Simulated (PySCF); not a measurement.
InCl2(OMe) (CH3Cl2InO).

PySCF calculation, PBE0/def2-SVP, gas phase; geometry: GFN2-xTB. Core potentials replace the inner electrons of In; spin–orbit coupling isn't included. No frequency check shows the geometry to be a minimum. GFN2-xTB bond lengths at metals and heavier atoms can be off by up to 0.1 Å and shapes distorted, which carries into these values. Without diffuse functions Rydberg states are missing, so the states' numbers hold for this basis only.

Geometry (Å), atoms numbered from 1:

```
In1      0.1457   -0.0206    0.0017
Cl2     -0.9378    2.0198   -0.0028
Cl3      2.4010   -0.4082    0.0012
O4      -1.0741   -1.6108   -0.0231
C5      -2.4760   -1.5054    0.0120
H6      -2.8468   -1.9361    0.9476
H7      -2.8860   -2.0664   -0.8340
H8      -2.8305   -0.4685   -0.0582
```

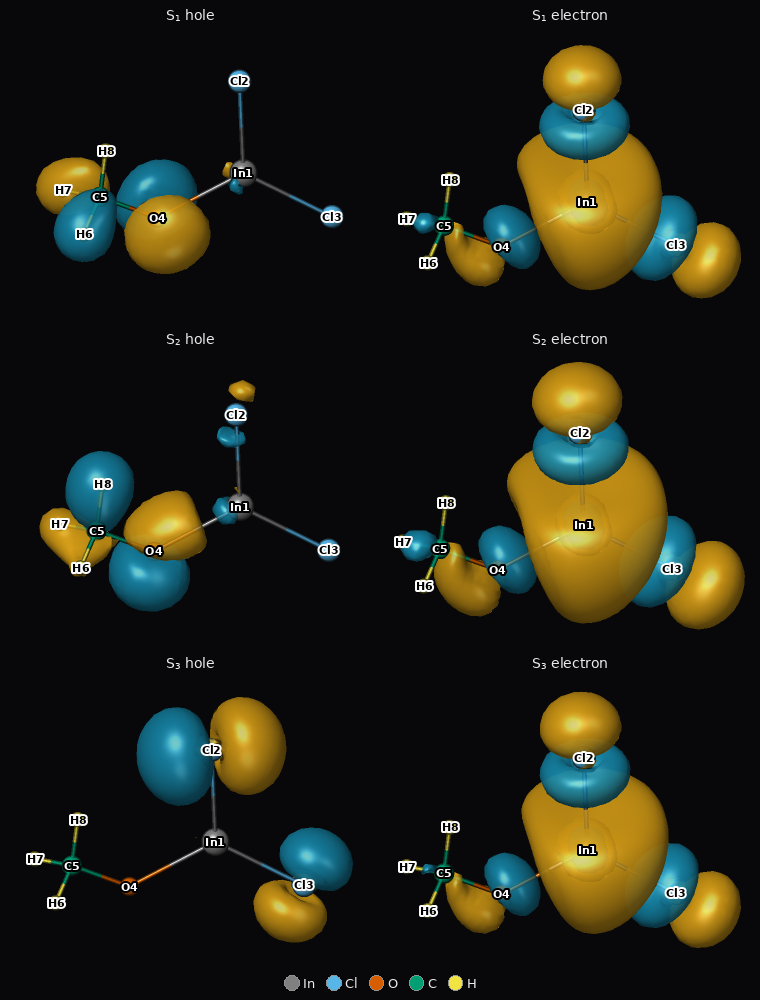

Leading natural transition orbitals (TDA singlet states).

Question: Describe these excited states.

Answer: By state:
- S₁: 3.85 eV (322 nm), f = 0.007, charge transfer, whose energy this functional puts too low; the leading pair carries 100 %; hole on O4 (65 %), C5 (12 %) and In1 (7 %), electron on In1 (50 %), Cl2 and Cl3 (17 % each) and O4 (12 %); their centroids lie 2.1 Å apart.
- S₂: 4.59 eV (270 nm), f = 0.039; the leading pair carries 79 %; hole on O4 (58 %), C5 (13 %) and In1 (8 %), electron on In1 (55 %), Cl3 (16 %) and Cl2 (15 %) (shares are of the whole state, not of the leading pair alone); their centroids lie 2.0 Å apart.
- S₃: 5.30 eV (234 nm), f = 0.013; the leading pair carries 98 %; hole on Cl2 (68 %), Cl3 (25 %) and In1 (5 %), electron on In1 (50 %), Cl2 and Cl3 (19 % each) and O4 (10 %); their centroids lie 1.2 Å apart; S₄ lies within 0.1 eV of it.

The PySCF run behind this (8 atoms in its input) needed 1.9 min (wall time) on one thread of Intel Xeon 6975P-C (Granite Rapids). The host was shared with other jobs, which can slow a run.
